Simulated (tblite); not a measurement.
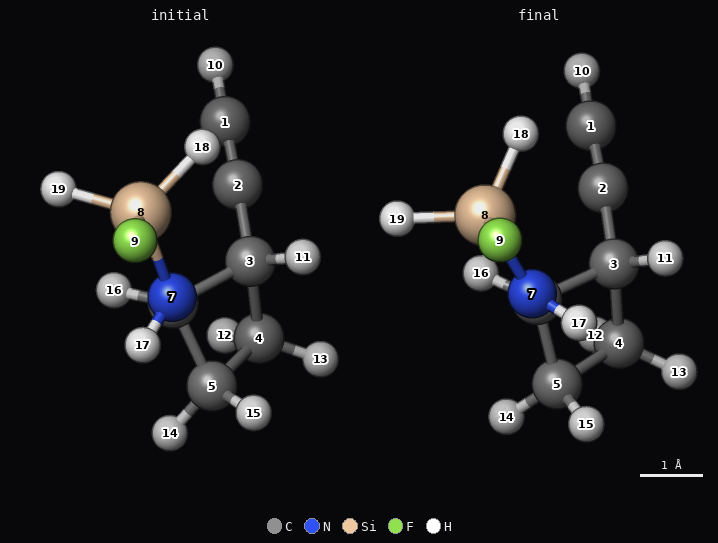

The structure of C6H10FNSi before (left) and after (right) a relaxation, at one scale.

Style: ball-and-stick. Shown from a free direction.

All numbers below come from tblite, GFN2-xTB geometry optimisation, gas phase. 

Summarise the run.

Answer. The largest move after the best rigid fit is that of an H atom, 1.31 Å. Largest moves by element: H 1.31 Å, C 0.26 Å, Si 0.25 Å, F 0.10 Å, N 0.07 Å. Near-neighbour distances that change, for instance: C–N 1.470 → 1.426 Å, C–H 1.075 → 1.049 Å, H–Si 1.480 → 1.454 Å, C–H 1.110 → 1.088 Å. Among the angles between lasting bonds that change: Si–N–H 105.2° → 117.8°, C–C–N 108.5° → 117.4°, N–Si–H 108.7° → 117.2°. The energy falls by 0.500 eV in 176 geometry steps.

Time and hardware: the GFN2-xTB geometry optimisation behind this (19 atoms in its input) needed 2.4 s (wall time) on one thread of Arm Neoverse N1, with a peak memory of 0.18 GiB. The host was shared with other jobs.
